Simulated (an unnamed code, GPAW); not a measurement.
# A 11-layer slab of Pb(110): work function by functional and basis, part 2 of 4

Aim: the work function of both faces of a 11-layer slab of Pb(110), and its spread over functionals and bases.

GPAW 26.7.0 and the unnamed code; unnamed-code plane waves; slab in vacuum with a dipole correction, relaxation; PAW set soft_1 (the session's first sound run).

So far: The starting structure; Relaxing the atoms.

### Step 2. Relaxing the atoms (continued)

The electrostatic potential energy of an electron (with the applied field's), less the Fermi level, planar mean oscillates, so the rows of the table below give means over windows of 1.75 Å about each position, cut where the curve ends. Its maxima inside the range that stand out by 2 % of the span (Å: eV): 7.9: -3.83, 9.6: -3.89, 11.4: -3.93, 13.1: -3.93, 14.9: -2.68, 16.8: -3.30, 18.7: -2.61, 20.4: -3.78, 22.3: -2.78, 23.9: -6.37. Its minima: 7.1: -6.36, 8.8: -6.55, 10.5: -6.69, 12.3: -6.69, 14.0: -6.57, 15.9: -6.52, 17.6: -6.51, 19.5: -6.55, 21.3: -6.56, 23.3: -6.82, 24.5: -6.78.

The electrostatic potential energy of an electron (with the applied field's), less the Fermi level, planar mean by z; means over each step:

| z (Å) | electrostatic potential energy of an electron (with the applied field's), less the Fermi level, planar mean (eV) |
| --- | --- |
| 0.88 | 3.68 |
| 2.62 | 3.67 |
| 4.38 | 3.57 |
| 6.12 | -0.993 |
| 7.88 | -5.45 |
| 9.62 | -5.54 |
| 11.38 | -5.60 |
| 13.12 | -5.58 |
| 14.88 | -4.85 |
| 16.62 | -5.23 |
| 18.38 | -4.87 |
| 20.12 | -5.45 |
| 21.88 | -5.00 |
| 23.62 | -6.50 |
| 25.38 | -2.29 |
| 27.12 | 3.53 |
| 28.88 | 3.70 |
| 30.62 | 3.70 |

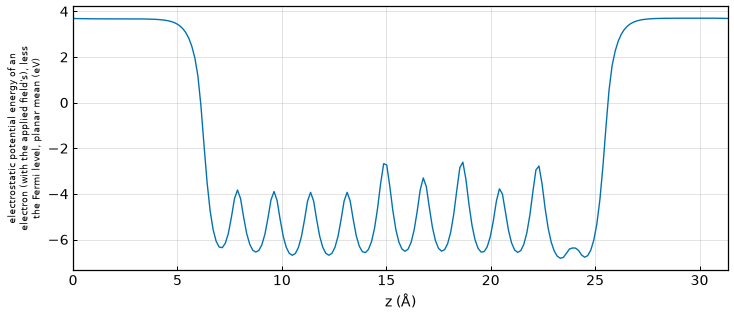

Electrostatic potential energy of an electron (with the applied field's), less the Fermi level, planar mean against z.

The valence density, planar mean oscillates, so the rows of the table below give means over windows of 1.75 Å about each position, cut where the curve ends. Its maxima inside the range that stand out by 2 % of the span (Å: e/Å³): 7.0: 0.652, 8.8: 0.669, 10.5: 0.667, 12.3: 0.667, 14.0: 0.663, 15.9: 0.661, 17.6: 0.659, 19.5: 0.661, 21.3: 0.661, 23.2: 0.675, 24.6: 0.658. Its minima: 7.9: 0.261, 9.6: 0.262, 11.4: 0.263, 13.1: 0.262, 14.9: 0.222, 16.8: 0.242, 18.7: 0.219, 20.4: 0.259, 22.3: 0.227, 23.9: 0.361.

Table of valence density, planar mean by z; means over each step:

| z (Å) | valence density, planar mean (e/Å³) |
| --- | --- |
| 2.62 | 5.5e-5 |
| 4.38 | 0.00313 |
| 6.12 | 0.231 |
| 7.88 | 0.459 |
| 9.62 | 0.462 |
| 11.38 | 0.462 |
| 13.12 | 0.461 |
| 14.88 | 0.415 |
| 16.62 | 0.441 |
| 18.38 | 0.420 |
| 20.12 | 0.456 |
| 21.88 | 0.433 |
| 23.62 | 0.519 |
| 25.38 | 0.314 |
| 27.12 | 0.00543 |
| 28.88 | 8.5e-5 |
| 30.62 | 1.6e-6 |

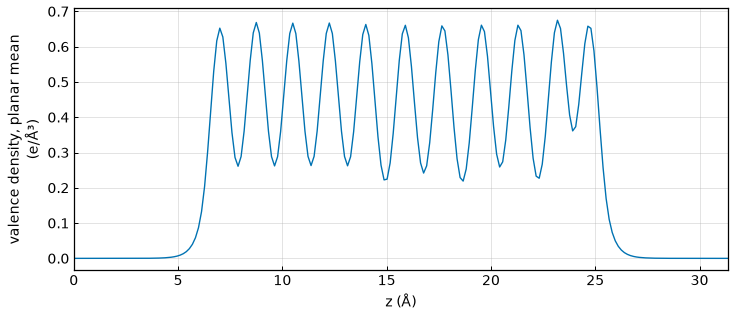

Valence density, planar mean against z.

The relaxation lowered the energy of the cell by 0.0818 eV.

### Step 3. Plane waves, PBE

The work function is the vacuum plateau of the electrostatic potential less the Fermi level; a dipole layer lets the two faces have plateaus of their own.

This step: GPAW, PAW setups; slab in vacuum (GPAW 26.7.0).

The input, run.py:

```python
import json
import numpy as np
from ase import Atoms
from gpaw import GPAW, PW

slab = Atoms(
    ['Pb', 'Pb', 'Pb', 'Pb', 'Pb', 'Pb', 'Pb', 'Pb', 'Pb', 'Pb', 'Pb'],
    positions=[
        [0.00000, 0.00000, 7.00000],
        [2.47500, 1.75009, 8.75009],
        [0.00000, 0.00000, 10.50018],
        [2.47500, 1.75009, 12.25027],
        [0.00000, 0.00000, 14.00036],
        [2.47500, 1.75009, 15.88078],
        [0.00000, 0.00000, 17.68684],
        [2.47500, 1.75009, 19.56823],
        [0.00000, 0.00000, 21.33078],
        [2.47500, 1.75009, 23.19290],
        [0.00000, 0.00000, 24.72617]],
    cell=[[4.95, 0.0, 0.0], [0.0, 3.50018, 0.0], [0.0, 0.0, 31.50089]],
    pbc=[True, True, False])

slab.calc = GPAW(mode=PW(400), xc='PBE', kpts={'size': (7, 9, 1), 'gamma': True},
                 occupations={'name': 'fermi-dirac', 'width': 0.1}, nbands='200%',
                 convergence={'density': 1e-05}, maxiter=200,
                 poissonsolver={'dipolelayer': 'xy'},
                 symmetry={'tolerance': 1e-3}, txt='slab.txt')
result = {}
energy = slab.get_potential_energy()
fermi = slab.calc.get_fermi_level()
v = slab.calc.get_electrostatic_potential().mean((0, 1)) - fermi
n = slab.calc.get_pseudo_density().mean((0, 1))
L = slab.cell[2, 2]
z = np.arange(len(v)) * L / len(v)
low, high = slab.positions[:, 2].min(), slab.positions[:, 2].max()
below, above = np.interp([low - 4.8, high + 4.8], z, v)
slopes = [np.interp(x, z, np.gradient(v, z)) for x in (low - 4.8, high + 4.8)]
eps = np.array([[slab.calc.get_eigenvalues(k, s) for k in range(len(slab.calc.get_ibz_k_points()))]
                for s in range(slab.calc.get_number_of_spins())]) - fermi
top, bottom = eps[eps < 0].max(), eps[eps > 0].min()
dipole = slab.get_dipole_moment()[2]
print(f'energy {energy:.4f} eV, Fermi level {fermi:.4f} eV, dipole {dipole:.5f} e A')
print(f'potential 4.8 A off the faces, from the Fermi level: lower {below:.4f} eV, upper {above:.4f} eV')
print(f'slope of the potential there: lower {slopes[0]:.5f}, upper {slopes[1]:.5f} eV/A')
print(f'nearest levels on the mesh: {top:.4f} and {bottom:.4f} eV')
print('magnetic moment', round(slab.get_magnetic_moment(), 3))
result.update(energy=energy, fermi=fermi, dipole=dipole, below=below, above=above, slopes=slopes, edges=[top, bottom],
              z=z.tolist(), v=v.tolist(), n=n.tolist(), positions=slab.positions.tolist(),
              forces=slab.get_forces(apply_constraint=False).tolist(), moments=slab.get_magnetic_moments().tolist())
json.dump(result, open('result.json', 'w'))
```

Command:

```console
$ OMP_NUM_THREADS=1 OPENBLAS_NUM_THREADS=1 python run.py
```

Numbers of over 12 decimals in the logs are rounded to 6 here.

The log of the run:

```text
energy -40.2888 eV, Fermi level 3.2175 eV, dipole -0.00281 e A
potential 4.8 A off the faces, from the Fermi level: lower 3.6959 eV, upper 3.7258 eV
slope of the potential there: lower -0.00102, upper 0.00076 eV/A
nearest levels on the mesh: -0.0123 and 0.0234 eV
magnetic moment 0.0
```

This step gave:

```yaml
dipole_along_the_normal: -0.002813 e·Å
levels_nearest_the_fermi_level_on_the_mesh: -0.01226, 0.02342 eV from the Fermi level
upper_work_function: 3.726 eV
lower_work_function: 3.696 eV
```

The electrostatic potential energy of an electron (without an applied field's), less the Fermi level, planar mean oscillates, so the rows of the table below give means over windows of 1.82 Å about each position, cut where the curve ends. Its maxima inside the range that stand out by 2 % of the span (Å: eV): 7.9: -3.30, 9.6: -3.31, 11.4: -3.34, 13.2: -3.40, 14.9: -2.26, 16.8: -2.84, 18.6: -2.23, 20.5: -3.19, 22.3: -2.35, 24.0: -5.52. Its minima: 7.0: -12.1, 8.8: -12.4, 10.5: -12.6, 12.2: -12.5, 14.0: -12.4, 15.9: -12.4, 17.7: -12.4, 19.6: -12.4, 21.3: -12.5, 23.3: -12.6, 24.8: -12.4.

Table of electrostatic potential energy of an electron (without an applied field's), less the Fermi level, planar mean by z; means over each step:

```
z (Å)  electrostatic potential energy of an electron (without an applied field's), less the Fermi level, planar mean (eV)
 0.91                                                                                                                3.70
 2.73                                                                                                                3.69
 4.55                                                                                                                3.53
 6.37                                                                                                               -4.03
 8.19                                                                                                               -7.59
10.01                                                                                                               -7.65
11.83                                                                                                               -7.63
13.65                                                                                                               -7.49
15.47                                                                                                               -6.93
17.29                                                                                                               -7.22
19.11                                                                                                               -6.93
20.93                                                                                                               -7.45
22.75                                                                                                               -7.14
24.57                                                                                                               -7.81
26.39                                                                                                                2.66
28.21                                                                                                                3.71
30.03                                                                                                                3.73
```

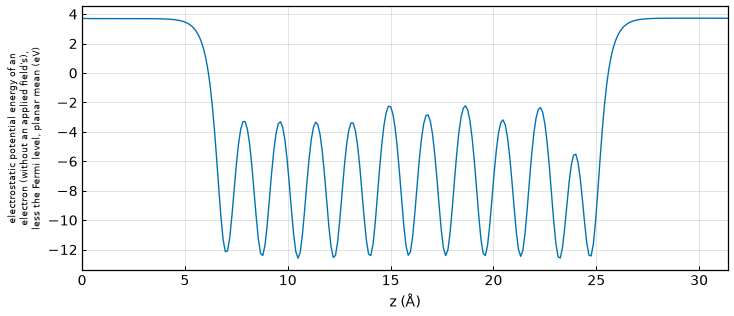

Electrostatic potential energy of an electron (without an applied field's), less the Fermi level, planar mean against z.

The pseudo valence density, planar mean oscillates, so the rows of the table below give means over windows of 2 Å about each position, cut where the curve ends. Its maxima inside the range that stand out by 2 % of the span (Å: e/Å³): 7.1: 0.737, 8.8: 0.762, 10.5: 0.765, 12.2: 0.761, 13.9: 0.745, 15.9: 0.757, 17.8: 0.727, 19.5: 0.745, 21.4: 0.730, 23.1: 0.764, 24.6: 0.744. Its minima: 7.9: 0.260, 9.6: 0.259, 11.4: 0.260, 13.1: 0.261, 15.0: 0.221, 16.7: 0.244, 18.6: 0.218, 20.4: 0.260, 22.3: 0.225, 24.0: 0.336.

The pseudo valence density, planar mean by z; means over each step:

| z (Å) | pseudo valence density, planar mean (e/Å³) |
| --- | --- |
| 2 | 1.6e-5 |
| 4 | 0.00158 |
| 6 | 0.203 |
| 8 | 0.487 |
| 10 | 0.462 |
| 12 | 0.444 |
| 14 | 0.428 |
| 16 | 0.426 |
| 18 | 0.424 |
| 20 | 0.449 |
| 22 | 0.449 |
| 24 | 0.551 |
| 26 | 0.118 |
| 28 | 7.8e-4 |
| 30 | 7.8e-6 |

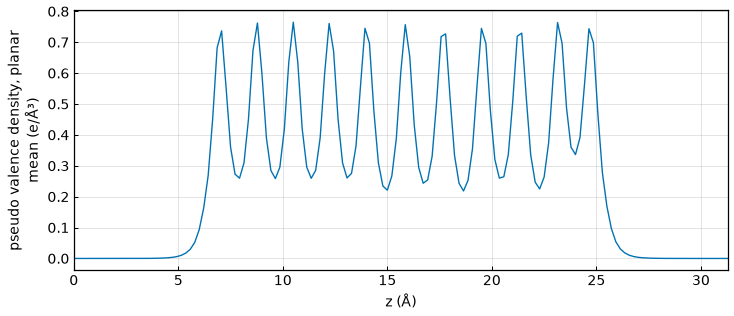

Pseudo valence density, planar mean, plotted against z.

Force by atom:

```
atom  x (eV/Å)  y (eV/Å)  z (eV/Å)   size
 Pb1     0.000     0.000     0.300  0.300
 Pb2     0.000     0.000    -0.331  0.331
 Pb3     0.000     0.000    -0.127  0.127
 Pb4     0.000     0.000     0.017  0.017
 Pb5     0.000     0.000     0.163  0.163
 Pb6     0.000     0.000     0.004  0.004
 Pb7     0.000     0.000     0.007  0.007
 Pb8     0.000     0.000     0.008  0.008
 Pb9     0.000     0.000     0.011  0.011
Pb10     0.000     0.000     0.009  0.009
Pb11     0.000     0.000    -0.045  0.045
```

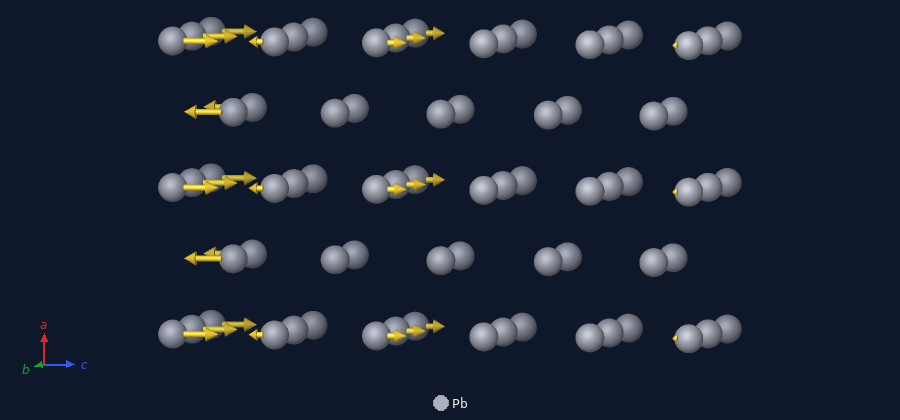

Force as arrows, the longest 0.331 eV/Å. 2×2×1 cells are drawn. Some periodic images of atoms are drawn too.

The potential is flat to 0.001 eV/Å where it is read, so the vacuum is wide enough. The geometry is the other program's minimum; here the largest force on a free atom is 0.045 eV/Å.

### Step 4. Self-consistent run: xc = "vdW-DF2"

The same geometry under vdW-DF2, to see how far the functional moves the levels against the vacuum (the van der Waals functionals take revPBE setups).

run.py: that of step 3 with these lines changed.

```diff
@@ -22,3 +22,3 @@
 
-slab.calc = GPAW(mode=PW(400), xc='PBE', kpts={'size': (7, 9, 1), 'gamma': True},
+slab.calc = GPAW(mode=PW(400), xc='vdW-DF2', kpts={'size': (7, 9, 1), 'gamma': True},
                  occupations={'name': 'fermi-dirac', 'width': 0.1}, nbands='200%',
```

The log of the run:

```text
energy -1882.8651 eV, Fermi level 3.1885 eV, dipole -0.00035 e A
potential 4.8 A off the faces, from the Fermi level: lower 4.1330 eV, upper 4.1374 eV
slope of the potential there: lower -0.00298, upper 0.00229 eV/A
nearest levels on the mesh: -0.0078 and 0.0210 eV
magnetic moment 0.0
```

This step gave:

```yaml
dipole_along_the_normal: -3.46e-4 e·Å
levels_nearest_the_fermi_level_on_the_mesh: -0.007786, 0.02095 eV from the Fermi level
upper_work_function: 4.137 eV
lower_work_function: 4.133 eV
```

The electrostatic potential energy of an electron (without an applied field's), less the Fermi level, planar mean oscillates, so the rows of the table below give means over windows of 1.82 Å about each position, cut where the curve ends. Its maxima inside the range that stand out by 2 % of the span (Å: eV): 7.8: -3.46, 9.6: -3.52, 11.4: -3.55, 13.2: -3.60, 14.9: -2.45, 16.8: -3.03, 18.6: -2.42, 20.5: -3.38, 22.3: -2.57, 24.0: -5.68. Its minima: 7.0: -12.2, 8.8: -12.7, 10.5: -12.8, 12.2: -12.8, 14.0: -12.6, 15.9: -12.6, 17.7: -12.6, 19.6: -12.6, 21.3: -12.7, 23.3: -12.8, 24.8: -12.5.

The electrostatic potential energy of an electron (without an applied field's), less the Fermi level, planar mean by z; means over each step:

```csv
z (Å),"electrostatic potential energy of an electron (without an applied field's), less the Fermi level, planar mean (eV)"
0.91,4.13
2.73,4.13
4.55,3.92
6.37,-3.97
8.19,-7.79
10.01,-7.88
11.83,-7.85
13.65,-7.70
15.47,-7.13
17.29,-7.42
19.11,-7.14
20.93,-7.66
22.75,-7.38
24.57,-7.91
26.39,2.93
28.21,4.12
30.03,4.14
```

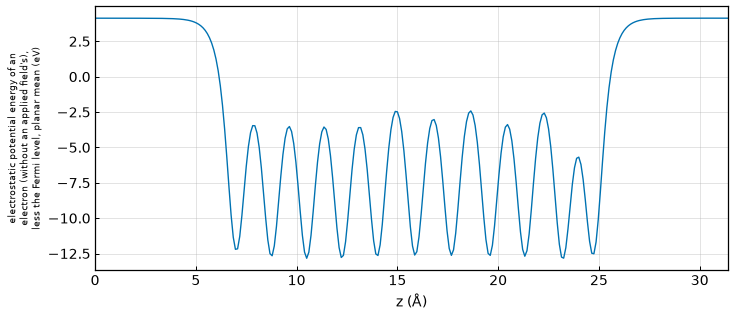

Electrostatic potential energy of an electron (without an applied field's), less the Fermi level, planar mean, plotted against z.

The pseudo valence density, planar mean oscillates, so the rows of the table below give means over windows of 2.5 Å about each position, cut where the curve ends. Its maxima inside the range that stand out by 2 % of the span (Å: e/Å³): 7.1: 0.737, 8.8: 0.761, 10.5: 0.764, 12.2: 0.760, 13.9: 0.745, 15.9: 0.757, 17.8: 0.727, 19.5: 0.744, 21.4: 0.729, 23.1: 0.763, 24.6: 0.743. Its minima: 7.9: 0.260, 9.6: 0.260, 11.4: 0.261, 13.1: 0.262, 15.0: 0.222, 16.7: 0.245, 18.6: 0.220, 20.4: 0.261, 22.3: 0.226, 24.0: 0.337.

Table of pseudo valence density, planar mean by z; means over each step:

| z (Å) | pseudo valence density, planar mean (e/Å³) |
| --- | --- |
| 0.0 | 3.5e-6 |
| 2.5 | 1.1e-4 |
| 5.0 | 0.0292 |
| 7.5 | 0.456 |
| 10.0 | 0.470 |
| 12.5 | 0.431 |
| 15.0 | 0.484 |
| 17.5 | 0.404 |
| 20.0 | 0.449 |
| 22.5 | 0.478 |
| 25.0 | 0.349 |
| 27.5 | 0.00449 |
| 30.0 | 2.0e-5 |

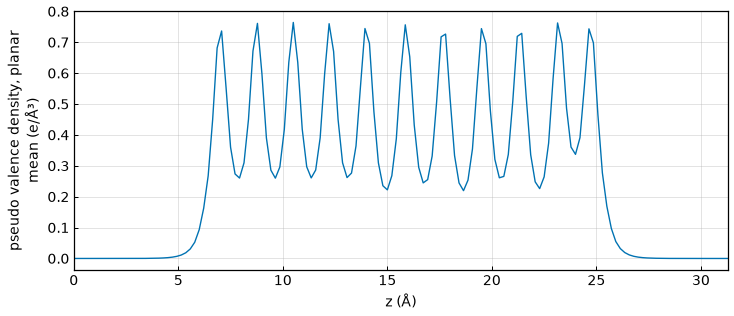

Pseudo valence density, planar mean against z.

Force by atom:

```
atom  x (eV/Å)  y (eV/Å)  z (eV/Å)   size
 Pb1     0.000     0.000    -0.230  0.230
 Pb2     0.000     0.000    -0.499  0.499
 Pb3     0.000     0.000    -0.117  0.117
 Pb4     0.000     0.000     0.053  0.053
 Pb5     0.000     0.000     0.236  0.236
 Pb6     0.000     0.000     0.004  0.004
 Pb7     0.000     0.000    -0.017  0.017
 Pb8     0.000     0.000    -0.012  0.012
 Pb9     0.000     0.000    -0.031  0.031
Pb10     0.000     0.000     0.089  0.089
Pb11     0.000     0.000     0.531  0.531
```

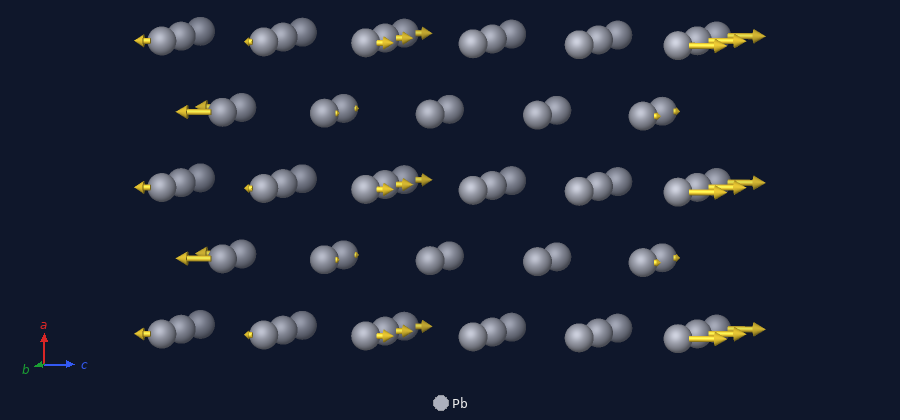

Force as arrows, the longest 0.531 eV/Å. 2×2×1 cells are drawn. Some periodic images of atoms are drawn too.

The upper face's work function is 4.137 eV, against 3.726 eV in the first plane-wave PBE run at this geometry.

### Step 5. Self-consistent run: xc = "RPBE"

The same geometry under RPBE, to see how far the functional moves the levels against the vacuum.

run.py: that of step 4 with these lines changed.

```diff
@@ -22,3 +22,3 @@
 
-slab.calc = GPAW(mode=PW(400), xc='vdW-DF2', kpts={'size': (7, 9, 1), 'gamma': True},
+slab.calc = GPAW(mode=PW(400), xc='RPBE', kpts={'size': (7, 9, 1), 'gamma': True},
                  occupations={'name': 'fermi-dirac', 'width': 0.1}, nbands='200%',
```

The log of the run:

```text
energy -36.1873 eV, Fermi level 3.3506 eV, dipole -0.00264 e A
potential 4.8 A off the faces, from the Fermi level: lower 3.5590 eV, upper 3.5871 eV
slope of the potential there: lower -0.00122, upper 0.00092 eV/A
nearest levels on the mesh: -0.0145 and 0.0220 eV
magnetic moment 0.0
```

Numbers from this step:

```
dipole along the normal                    : -0.002640 e·Å
levels nearest the Fermi level on the mesh : -0.01445, 0.02199 eV from the Fermi level
upper work function                        : 3.587 eV
lower work function                        : 3.559 eV
```

The upper face's work function is 3.587 eV, against 3.726 eV in the first plane-wave PBE run at this geometry.

### Step 6. OptPBE vdW: xc = "optPBE-vdW"

The same geometry under optPBE-vdW, to see how far the functional moves the levels against the vacuum (the van der Waals functionals take revPBE setups).

run.py: that of step 5 with these lines changed.

```diff
@@ -22,3 +22,3 @@
 
-slab.calc = GPAW(mode=PW(400), xc='RPBE', kpts={'size': (7, 9, 1), 'gamma': True},
+slab.calc = GPAW(mode=PW(400), xc='optPBE-vdW', kpts={'size': (7, 9, 1), 'gamma': True},
                  occupations={'name': 'fermi-dirac', 'width': 0.1}, nbands='200%',
```

The log of the run:

```text
energy -209.3414 eV, Fermi level 3.1543 eV, dipole -0.00184 e A
potential 4.8 A off the faces, from the Fermi level: lower 3.9217 eV, upper 3.9414 eV
slope of the potential there: lower -0.00167, upper 0.00129 eV/A
nearest levels on the mesh: -0.0120 and 0.0319 eV
magnetic moment 0.0
```

Numbers from this step:

```
dipole along the normal                    : -0.001842 e·Å
levels nearest the Fermi level on the mesh : -0.01198, 0.03190 eV from the Fermi level
upper work function                        : 3.941 eV
lower work function                        : 3.922 eV
```

The electrostatic potential energy of an electron (without an applied field's), less the Fermi level, planar mean oscillates, so the rows of the table below give means over windows of 1.82 Å about each position, cut where the curve ends. Its maxima inside the range that stand out by 2 % of the span (Å: eV): 7.9: -3.33, 9.6: -3.34, 11.4: -3.37, 13.2: -3.42, 14.9: -2.29, 16.8: -2.86, 18.6: -2.25, 20.5: -3.21, 22.3: -2.39, 24.0: -5.54. Its minima: 7.0: -12.1, 8.8: -12.4, 10.5: -12.6, 12.2: -12.6, 14.0: -12.4, 15.9: -12.4, 17.7: -12.4, 19.6: -12.4, 21.3: -12.5, 23.3: -12.6, 24.8: -12.4.

Electrostatic potential energy of an electron (without an applied field's), less the Fermi level, planar mean against z; means over each step:

```csv
z (Å),"electrostatic potential energy of an electron (without an applied field's), less the Fermi level, planar mean (eV)"
0.91,3.92
2.73,3.92
4.55,3.73
6.37,-3.98
8.19,-7.62
10.01,-7.67
11.83,-7.65
13.65,-7.51
15.47,-6.95
17.29,-7.24
19.11,-6.95
20.93,-7.47
22.75,-7.18
24.57,-7.81
26.39,2.79
28.21,3.92
30.03,3.94
```

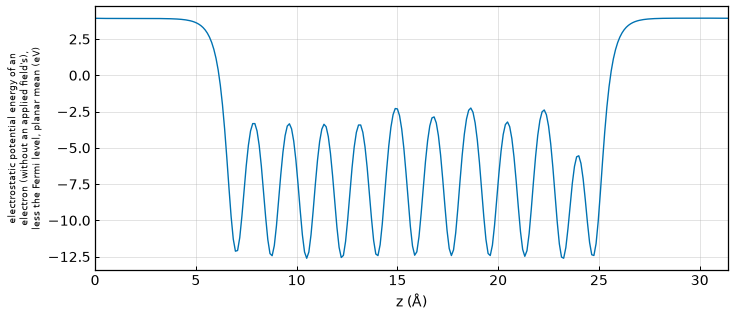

Electrostatic potential energy of an electron (without an applied field's), less the Fermi level, planar mean, plotted against z.

The upper face's work function is 3.941 eV, against 3.726 eV in the first plane-wave PBE run at this geometry.

(Continued in part 3 of 4.)

[Logs are printed without paths, hosts, clocks, repeated set-up lines and the standing remarks that a program may print on its own settings, such as how far it seeks lower states.]

[Hosts, paths, dates, database ids (printed as entryN), source tags and the programs' standing remarks are cut or masked in the printed files.]
